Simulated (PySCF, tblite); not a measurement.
# AlGeH₇O₄Si₂, a small gas-phase stand-in for a defect centre (aluminium on silica): NMR shifts, core binding energies and electronic excitations, part 2 of 2

tblite 0.8.0 and PySCF 2.14.0. Atoms count from 0, parts from 1.

## 5. Core-electron binding energies: SCAN, X2C

The job: settings as JSON, then the geometry in Å.

```
{"job": {"kind": "xps", "holes": 5}, "charge": 0, "multiplicity": 1}
Si    -1.666277    -2.536005     0.057068
O     -0.744503    -1.240245    -0.317215
Al     0.327228     0.041555    -0.645717
O      0.856927     1.001077     0.656577
Si     1.419255     1.854912     1.930855
O      1.549667    -0.266653    -1.934125
Ge     0.989898     0.701990    -3.250093
O     -0.423087     1.156290    -1.982521
H     -2.989577    -2.454353    -0.641633
H     -1.925327    -2.610953     1.529118
H     -1.005118    -3.811732    -0.363104
H      1.462417     3.317037     1.602753
H      2.803975     1.427611     2.304376
H      0.538350     1.682062     3.128469
H     -1.204848     1.712089    -2.060280
```

With the program's defaults for keys left out, this is: delta-SCF UKS SCAN, pcX-2 on the ionised atom, pcseg-1 elsewhere, spin-free X2C.

Log:

```text
ground state, core basis on atom 1 (O), 203 functions
  cycle   1  E = -3221.86461308  |g| = 1.57e+00
  cycle   2  E = -3217.76287933  |g| = 4.25e+00
  cycle   3  E = -3222.21835779  |g| = 6.88e-01
  cycle   4  E = -3222.28641395  |g| = 4.92e-01
  cycle   5  E = -3222.33143553  |g| = 1.19e-01
  cycle   6  E = -3222.33445327  |g| = 5.25e-02
  cycle   7  E = -3222.33495336  |g| = 1.81e-02
  cycle   8  E = -3222.33501672  |g| = 2.02e-03
  cycle   9  E = -3222.33501502  |g| = 4.81e-04
  E(ground) = -3222.57495671 Eh
hole in O 1s of atom 1
  cycle   1  E = -3201.76975730  |g| = 2.23e+00
  cycle   2  E = -3201.40537287  |g| = 2.15e+00
  cycle   3  E = -3202.56666939  |g| = 3.60e-01
  cycle   4  E = -3202.59215989  |g| = 1.73e-01
  cycle   5  E = -3202.60197737  |g| = 7.33e-02
  cycle   6  E = -3202.60397329  |g| = 1.14e-02
  cycle   7  E = -3202.60403333  |g| = 5.09e-03
  cycle   8  E = -3202.60403500  |g| = 3.19e-03
  cycle   9  E = -3202.60404119  |g| = 1.06e-03
  cycle  10  E = -3202.60404264  |g| = 8.58e-04
  cycle  11  E = -3202.60404267  |g| = 1.04e-04
  E(ion) = -3202.84478182 Eh   <S^2> = 0.7617   hole on atom = 1.000   binding energy = 536.885 eV
ground state, core basis on atom 2 (Al), 214 functions
  cycle   1  E = -3222.38207778  |g| = 2.66e-01
  cycle   2  E = -3222.37631539  |g| = 2.15e-01
  cycle   3  E = -3222.38020683  |g| = 1.53e-01
  cycle   4  E = -3222.38449953  |g| = 3.15e-02
  cycle   5  E = -3222.38462262  |g| = 1.73e-02
  cycle   6  E = -3222.38468405  |g| = 1.31e-03
  cycle   7  E = -3222.38468480  |g| = 6.62e-04
  cycle   8  E = -3222.38468418  |g| = 2.43e-04
  E(ground) = -3222.59120541 Eh
hole in Al 2p of atom 2
  cycle   1  E = -3219.13708079  |g| = 1.09e+00
  cycle   2  E = -3219.11365833  |g| = 9.31e-01
  cycle   3  E = -3219.38524222  |g| = 2.35e-01
  cycle   4  E = -3219.40791401  |g| = 1.01e-01
  cycle   5  E = -3219.41013903  |g| = 6.21e-02
  cycle   6  E = -3219.41158644  |g| = 1.83e-02
  cycle   7  E = -3219.41169045  |g| = 9.61e-03
  cycle   8  E = -3219.41172632  |g| = 2.09e-03
  cycle   9  E = -3219.41173000  |g| = 6.05e-04
  cycle  10  E = -3219.41172940  |g| = 1.06e-04
  E(ion) = -3219.62509106 Eh   <S^2> = 0.7515   hole on atom = 1.004   binding energy = 80.712 eV
  2p3/2 = 80.434 eV   2p1/2 = 80.888 eV
ground state, core basis on atom 3 (O), 203 functions
  cycle   1  E = -3222.33474018  |g| = 1.16e-01
  cycle   2  E = -3222.33167584  |g| = 1.51e-01
  cycle   3  E = -3222.33530488  |g| = 4.79e-02
  cycle   4  E = -3222.33568537  |g| = 6.84e-03
  cycle   5  E = -3222.33569643  |g| = 3.50e-03
  cycle   6  E = -3222.33569876  |g| = 4.48e-04
  E(ground) = -3222.57495554 Eh
hole in O 1s of atom 3
  cycle   1  E = -3201.77265531  |g| = 2.23e+00
  cycle   2  E = -3201.40661317  |g| = 2.15e+00
  cycle   3  E = -3202.56825528  |g| = 3.58e-01
  cycle   4  E = -3202.59382936  |g| = 1.70e-01
  cycle   5  E = -3202.60313653  |g| = 7.27e-02
  cycle   6  E = -3202.60510503  |g| = 1.11e-02
  cycle   7  E = -3202.60516794  |g| = 4.82e-03
  cycle   8  E = -3202.60516816  |g| = 2.99e-03
  cycle   9  E = -3202.60517718  |g| = 6.76e-04
  cycle  10  E = -3202.60517707  |g| = 3.36e-04
  E(ion) = -3202.84512232 Eh   <S^2> = 0.7619   hole on atom = 1.000   binding energy = 536.876 eV
ground state, core basis on atom 5 (O), 203 functions
  cycle   1  E = -3222.32790284  |g| = 1.74e-01
  cycle   2  E = -3222.30810796  |g| = 3.51e-01
  cycle   3  E = -3222.33068896  |g| = 8.26e-02
  cycle   4  E = -3222.33154163  |g| = 5.17e-02
  cycle   5  E = -3222.33205767  |g| = 4.33e-03
  cycle   6  E = -3222.33206160  |g| = 1.54e-03
  cycle   7  E = -3222.33206423  |g| = 4.85e-04
  E(ground) = -3222.57252966 Eh
hole in O 1s of atom 5
  cycle   1  E = -3201.73170949  |g| = 2.24e+00
  cycle   2  E = -3200.29633602  |g| = 2.40e+00
  cycle   3  E = -3202.39816884  |g| = 6.04e-01
  cycle   4  E = -3202.52912598  |g| = 3.94e-01
  cycle   5  E = -3202.58021568  |g| = 1.63e-01
  cycle   6  E = -3202.59015626  |g| = 2.83e-02
  cycle   7  E = -3202.59026842  |g| = 2.20e-02
  cycle   8  E = -3202.59046437  |g| = 3.92e-03
  cycle   9  E = -3202.59047659  |g| = 8.62e-04
  cycle  10  E = -3202.59047586  |g| = 3.29e-04
  E(ion) = -3202.83216237 Eh   <S^2> = 0.7656   hole on atom = 1.000   binding energy = 537.163 eV
ground state, core basis on atom 7 (O), 203 functions
  cycle   1  E = -3222.32291451  |g| = 1.92e-01
  cycle   2  E = -3222.28866061  |g| = 4.40e-01
  cycle   3  E = -3222.32799033  |g| = 4.00e-02
  cycle   4  E = -3222.32832896  |g| = 8.37e-03
  cycle   5  E = -3222.32834650  |g| = 3.35e-03
  cycle   6  E = -3222.32834775  |g| = 7.07e-04
  cycle   7  E = -3222.32834693  |g| = 1.84e-04
  E(ground) = -3222.56800550 Eh
hole in O 1s of atom 7
  cycle   1  E = -3201.67366392  |g| = 2.23e+00
  cycle   2  E = -3199.46698720  |g| = 2.62e+00
  cycle   3  E = -3202.16759624  |g| = 8.33e-01
  cycle   4  E = -3202.03046742  |g| = 1.04e+00
  cycle   5  E = -3202.46487044  |g| = 2.94e-01
  cycle   6  E = -3202.49479206  |g| = 1.60e-01
  cycle   7  E = -3202.50411126  |g| = 3.69e-02
  cycle   8  E = -3202.50467773  |g| = 6.73e-03
  cycle   9  E = -3202.50469493  |g| = 1.81e-03
  cycle  10  E = -3202.50469963  |g| = 7.86e-04
  cycle  11  E = -3202.50469773  |g| = 5.51e-04
  cycle  12  E = -3202.50469901  |g| = 1.30e-04
  E(ion) = -3202.74601309 Eh   <S^2> = 0.7626   hole on atom = 1.000   binding energy = 539.384 eV
```

It took 78 s on 1 thread of Arm Neoverse V1, shared host; peak memory 0.8 GiB.

The holes in one table. −ε is the ground-state orbital energy:

```tsv
hole	stands for	environment	ΔSCF (eV; 2p as the shell's mean)	−ε (eV)	⟨S²⟩
O1s on O1	O1	oxygen bonded to Al, Si	536.89	515.6	0.762
Al2p on Al2	Al2		80.59	70.7	0.752
O1s on O3	O3	oxygen bonded to Al, Si	536.88	515.5	0.762
O1s on O5	O5	oxygen bonded to Al, Ge	537.16	516.5	0.766
O1s on O7	O7	oxygen bonded to Al, Ge, H	539.38	518.0	0.763
```

With the spin-orbit splitting: Al2 2p3/2 80.43, 2p1/2 80.89 eV. The table gives each 2p level as the mean over the whole 2p shell (two parts 2p3/2, one part 2p1/2), which differs a little from the single hole in the log.

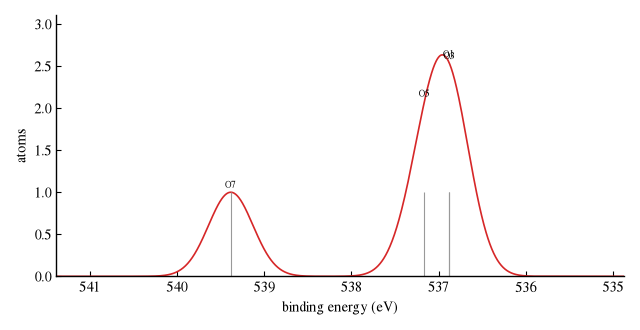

The O1s photoelectron lines, weighted by the number of atoms. Lines are broadened to a width of 0.60 eV (Gaussian).

## 6. TDDFT and polarisability: CAM-B3LYP/def2-SVPD

Same as in step 5 but for these lines:

```diff
@@ -1,2 +1,2 @@
-{"job": {"kind": "xps", "holes": 5}, "charge": 0, "multiplicity": 1}
+{"job": {"kind": "uv", "xc": "CAM-B3LYP", "basis": "def2-SVPD", "nstates": 6, "ntriplets": 2, "ip": true}, "charge": 0, "multiplicity": 1}
 Si    -1.666277    -2.536005     0.057068
```

Level: TDDFT CAM-B3LYP/def2-SVPD, vertical, gas phase, core orbitals frozen in the response.

Log:

```text
coarse grid: 64616 points
cycle   1  E = -3202.7445687955  dE =  3.963e-02  |g| = 1.497e+00  |ddm| = 7.450e+00
cycle   2  E = -3201.8237204870  dE =  9.208e-01  |g| = 2.601e+00  |ddm| = 5.925e+00
cycle   3  E = -3203.1523463128  dE = -1.329e+00  |g| = 3.576e-01  |ddm| = 3.949e+00
cycle   4  E = -3203.1731724255  dE = -2.083e-02  |g| = 1.649e-01  |ddm| = 6.386e-01
cycle   5  E = -3203.1782184887  dE = -5.046e-03  |g| = 2.037e-02  |ddm| = 2.012e-01
cycle   6  E = -3203.1783131001  dE = -9.461e-05  |g| = 5.344e-03  |ddm| = 6.002e-02
cycle   7  E = -3203.1783188541  dE = -5.754e-06  |g| = 1.734e-03  |ddm| = 1.569e-02
final grid: 131216 points
cycle   8  E = -3203.1782063217  dE = -5.989e-07  |g| = 1.525e-03  |ddm| = 9.407e-03
cycle   9  E = -3203.1782063610  dE = -3.929e-08  |g| = 1.562e-03  |ddm| = 5.112e-03
cycle  10  E = -3203.1782065998  dE = -2.388e-07  |g| = 1.612e-04  |ddm| = 2.432e-03
cycle  11  E = -3203.1782066057  dE = -5.940e-09  |g| = 6.887e-05  |ddm| = 2.727e-04
cycle  12  E = -3203.1782066076  dE = -1.841e-09  |g| = 2.538e-05  |ddm| = 3.224e-04
cycle  13  E = -3203.1782066077  dE = -1.546e-10  |g| = 1.419e-05  |ddm| = 5.709e-05
converged SCF energy = -3203.1782066077

Static polarisability (au): isotropic 112.249, principal 102.470 113.037 121.240

Singlet excitations
state   eV       nm        f      main configurations
  1   5.2742    235.1   0.06070   H-4->L 0.84
  2   5.7884    214.2   0.01833   H->L 0.52, H-5->L 0.25, H-1->L 0.19
  3   5.8307    212.6   0.00107   H-6->L 0.82, H-2->L 0.08
  4   5.9557    208.2   0.00037   H-1->L 0.55, H->L 0.35
  5   6.2449    198.5   0.00093   H-2->L 0.51, H-3->L 0.42
  6   6.3708    194.6   0.00530   H-5->L 0.53, H-1->L 0.23

Triplet excitations (Tamm-Dancoff, eV): 3.7882 4.8084
Vertical ionisation energy (delta-SCF) = 10.1391 eV
Vertical electron affinity (delta-SCF) = 0.7254 eV
```

Run time: 11 min. Hardware: 1 thread of Arm Neoverse V1, shared host; peak memory 1.4 GiB.

The orbitals next to the gap, with their largest atomic shares:

```tsv
orbital	eV	atoms
HOMO−3	-9.82	O1 17 %, O3 16 %, Si0 14 %
HOMO−2	-9.78	O1 17 %, O3 17 %, Si0 13 %
HOMO−1	-9.59	O3 22 %, O1 21 %, Si4 12 %
HOMO	-9.48	O3 24 %, O1 23 %, Si4 11 %
LUMO	-1.54	Ge6 68 %, O5 17 %, O7 10 %
LUMO+1	-0.22	Ge6 42 %, O7 23 %, Al2 12 %
LUMO+2	0.44	Al2 32 %, Ge6 25 %, O5 7 %
```

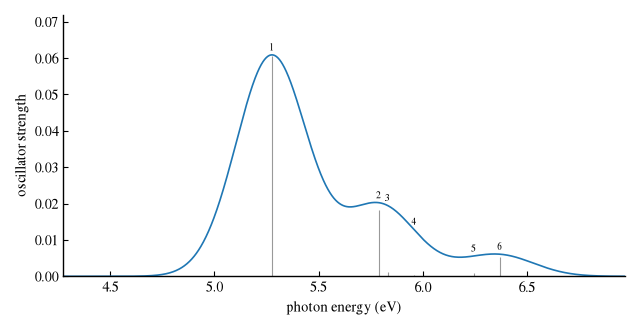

Absorption spectrum from the 6 singlet states computed; above the last one it falls off for lack of states. Lines are broadened to a width of 0.40 eV (Gaussian).

Ground-state properties from the same run:

```tsv
property	computed
dipole moment (D)	5.32
polarisability (Å³)	16.63
HOMO–LUMO gap (eV)	7.94
−ε(HOMO) (eV)	9.48
```

## 7. Outcome

The summary covers parts 1 to 2.

| quantity | value |
| --- | --- |
| point group | C1 |
| rotational constants (main isotopes) | 0.78, 0.59, 0.36 GHz |
| $^{1}$H shifts against TMS (PBE0/pcSseg-1) | 5.18, 5.15, 5.11, 5.10, 5.08, 5.06, 4.74 ppm |
| $^{29}$Si shifts against TMS (PBE0/pcSseg-1) | -47.4, -47.4 ppm |
| $^{17}$O shifts against H2O (PBE0/pcSseg-1) | 356.6, 153.0, 16.4, 16.2 ppm |
| $^{27}$Al shifts against AlH4- (PBE0/pcSseg-1) | -19.6 ppm |
| $^{73}$Ge shifts against GeMe4 (PBE0/pcSseg-1) | 151 ppm |
| O1s binding energies, SCAN/pcX-2 | O7 539.38, O5 537.16, O1 536.89, O3 536.88 eV |
| Al2p binding energies, SCAN/pcX-2 | Al2 80.59 eV |
| lowest singlet (CAM-B3LYP/def2-SVPD) | 5.27 eV (235 nm), f = 0.061 |
| lowest triplet | 3.79 eV |
| vertical ionisation energy (ΔSCF) | 10.14 eV |
| vertical electron affinity (ΔSCF) | 0.73 eV |

In words: On relaxing, metal atoms bound new neighbours (Al2–O7). The start of the PBE0/def2-SVP relaxation was shaken at random by about 0.01 Å, so part of the energy gained, and of the first lengths quoted, undoes that. Relaxing lowered the energy by 0.407 eV in 6 steps; the close pair that moved most is Ge6–O7, from 2.049 to 1.952 Å (PBE0/def2-SVP). No frequency check was run at this level, so the end point may be a saddle. Hydrogens of an XH3 group are listed apart at this fixed geometry; free rotation makes them one line at their mean. At PBE0/pcSseg-1: The largest span, 1674 ppm, is at Ge6, where the paramagnetic term is -1576 ppm. At SCAN/pcX-2: The O1s levels kept as sound span 2.51 eV, from O3 (oxygen bonded to Al, Si) up to O7 (oxygen bonded to Al, Ge, H). The lowest singlet, at 5.27 eV, is HOMO−4→LUMO 0.84 and is bright. The lowest triplet lies 1.49 eV below the lowest singlet (triplets in Tamm-Dancoff, singlets in full TDDFT). The orbital energy would give 9.48 eV for ionisation, ΔSCF gives 10.14 eV. Spin-orbit coupling is left out, which matters for shieldings and couplings at and beside the heavy atoms. A capped cluster stands for the solid here, so long-range fields and strain are missing, and bands or shifts of the capping hydrogens have no counterpart in it.
